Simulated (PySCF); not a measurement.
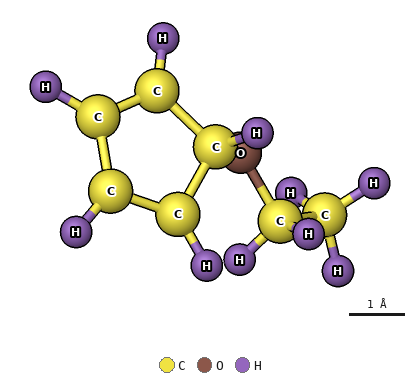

Fig. 1: The structure (ball-and-stick view, seen at a tilt). Bond lengths as drawn: C–C 1.28 to 1.52 Å, C–H 1.05 to 1.11 Å and C–O 1.38 to 1.46 Å.

NMR shielding calculation of C7H10O

C7H10O, SMILES CCOC1C=CC=C1, computed with GIAO PBE0/pcSseg-1 NMR shielding, non-relativistic, gas phase (PySCF 2.14.0).

The geometry comes from this level: GFN2-xTB, MD frame at 1000 fs, 300 K. It belongs to a series of runs on one base structure; here: MD frame at 1000 fs, 300 K. Figures and captions count atoms from 1; the log counts them from 0 in places.

Input:
```
{"job": {"kind": "nmr", "xc": "PBE0", "basis": "pcSseg-1", "pop": false}, "charge": 0, "multiplicity": 1}
C     -2.686000    -0.484200     0.341700
C     -1.321700    -1.115300     0.110100
O     -0.375500    -0.056600    -0.238100
C      0.772200    -0.579100    -0.801900
C      1.848100     0.444700    -0.720500
C      2.886700    -0.023400    -0.127000
C      2.654700    -1.403600     0.205500
C      1.351800    -1.752300    -0.051300
H     -2.565500     0.361900     0.952900
H     -3.205700    -0.229700    -0.578900
H     -3.239600    -1.245400     0.882600
H     -1.046800    -1.419400     1.089200
H     -1.262100    -1.876200    -0.609100
H      0.643300    -0.893300    -1.827300
H      1.668800     1.481500    -0.990800
H      3.830500     0.532400     0.073900
H      3.256200    -2.150500     0.703000
H      0.737900    -2.619300     0.125500
```

The first line tells a small driver script what to run in PySCF; the rest is the geometry in Å.

Launch command:
```bash
OMP_NUM_THREADS=1 python <driver script> task.json out
```

Log:
```
coarse grid: 14888 points
cycle   1  E = -347.2989397481  dE =  1.360e+00  |g| = 6.280e-01  |ddm| = 3.800e+00
cycle   2  E = -347.2387966526  dE =  6.014e-02  |g| = 8.567e-01  |ddm| = 1.435e+00
cycle   3  E = -347.3816202777  dE = -1.428e-01  |g| = 1.170e-01  |ddm| = 9.381e-01
cycle   4  E = -347.3841091050  dE = -2.489e-03  |g| = 3.777e-02  |ddm| = 1.162e-01
cycle   5  E = -347.3844214835  dE = -3.124e-04  |g| = 9.281e-03  |ddm| = 3.682e-02
cycle   6  E = -347.3844372371  dE = -1.575e-05  |g| = 4.658e-03  |ddm| = 1.129e-02
cycle   7  E = -347.3844424988  dE = -5.262e-06  |g| = 4.747e-04  |ddm| = 4.037e-03
final grid: 143384 points
cycle   8  E = -347.4446035565  dE = -4.409e-05  |g| = 1.265e-02  |ddm| = 4.098e-02
cycle   9  E = -347.4445740190  dE =  2.954e-05  |g| = 1.805e-02  |ddm| = 2.106e-02
cycle  10  E = -347.4446359812  dE = -6.196e-05  |g| = 1.960e-03  |ddm| = 1.338e-02
cycle  11  E = -347.4446368311  dE = -8.499e-07  |g| = 2.765e-04  |ddm| = 2.066e-03
cycle  12  E = -347.4446368401  dE = -9.048e-09  |g| = 2.048e-04  |ddm| = 4.341e-04
cycle  13  E = -347.4446368505  dE = -1.042e-08  |g| = 3.114e-05  |ddm| = 1.838e-04
cycle  14  E = -347.4446368507  dE = -1.802e-10  |g| = 1.294e-05  |ddm| = 3.573e-05
```

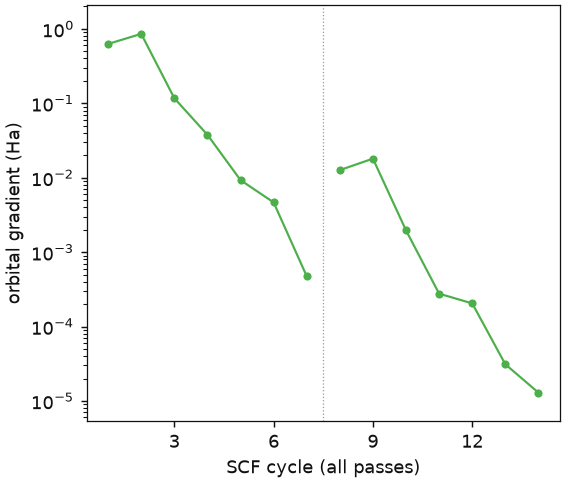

Fig. 2: Convergence of the self-consistent field: orbital gradient against the SCF cycle. The dotted line marks the change from a coarse to the final integration grid. The first 7 cycles use a coarse grid, the final grid takes over at cycle 8, and the field converges after 14 cycles in all.

```
converged SCF energy = -347.4446368507

GIAO shielding tensors (ppm)
atom      isotropic    diamagn.    paramagn.     s11        s22        s33       span
  0 C      170.510     245.276     -74.766    154.714    168.941    187.876     33.162
  1 C      114.299     249.107    -134.809     73.385    102.272    167.239     93.854
  2 O      288.091     401.240    -113.149    251.114    293.586    319.575     68.461
  3 C       97.157     241.641    -144.484     73.377     92.636    125.459     52.082
  4 C       40.861     254.593    -213.732    -63.916     38.808    147.693    211.609
  5 C       57.518     255.083    -197.565    -44.724     68.960    148.318    193.042
  6 C       42.604     255.964    -213.360    -75.380     58.958    144.232    219.612
  7 C       28.019     260.655    -232.637    -99.868     25.506    158.418    258.287
  8 H       31.076      31.137      -0.061     27.072     30.056     36.098      9.026
  9 H       30.278      28.612       1.666     26.425     27.958     36.452     10.027
 10 H       30.932      27.519       3.413     26.410     28.609     37.777     11.367
 11 H       28.277      34.527      -6.249     22.183     30.598     32.051      9.867
 12 H       28.754      33.238      -4.484     24.031     29.456     32.773      8.742
 13 H       27.486      30.447      -2.962     24.373     26.545     31.538      7.165
 14 H       25.027      31.797      -6.770     22.019     25.974     27.089      5.069
 15 H       24.860      29.972      -5.112     23.103     23.890     27.586      4.483
 16 H       24.848      30.461      -5.613     21.551     23.618     29.375      7.824
 17 H       23.603      32.905      -9.302     18.183     24.153     28.472     10.288
```

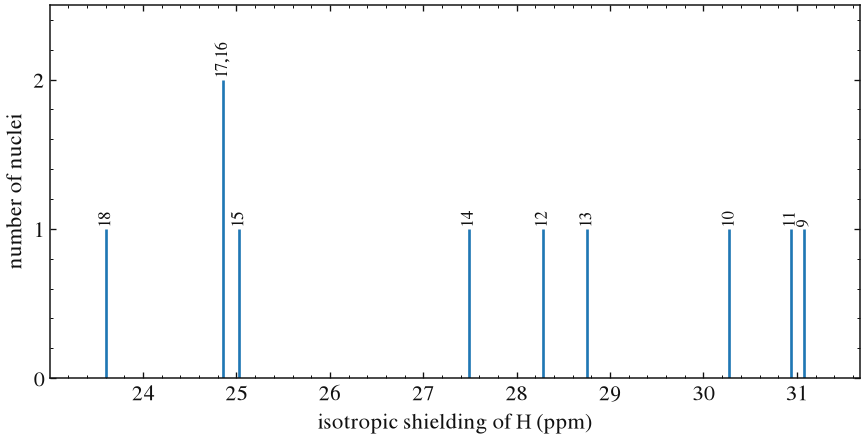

Fig. 3: Isotropic shieldings of the hydrogen nuclei in this fixed geometry, labelled by atom number; shielding grows to the right, so chemical shift grows to the left. The least shielded is H18 (23.6 ppm), the most shielded H9 (31.1 ppm).

Results in brief:

| quantity | value |
| --- | --- |
| outcome | converged |
| total energy | −347.444637 hartree |
| HOMO | −6.40 eV |
| LUMO | −0.83 eV |
| dipole moment | 1.32 D |
| isotropic shielding, C | 28.0 to 170.5 ppm |
| isotropic shielding, O | 288.1 ppm |
| isotropic shielding, H | 23.6 to 31.1 ppm |
| hardware | 1 CPU thread, shared host |
| wall time | 39 s |
| peak memory | 0.85 GiB |

Hardware used: one thread of Intel Xeon at 2.7 GHz. The machine was shared with other jobs.
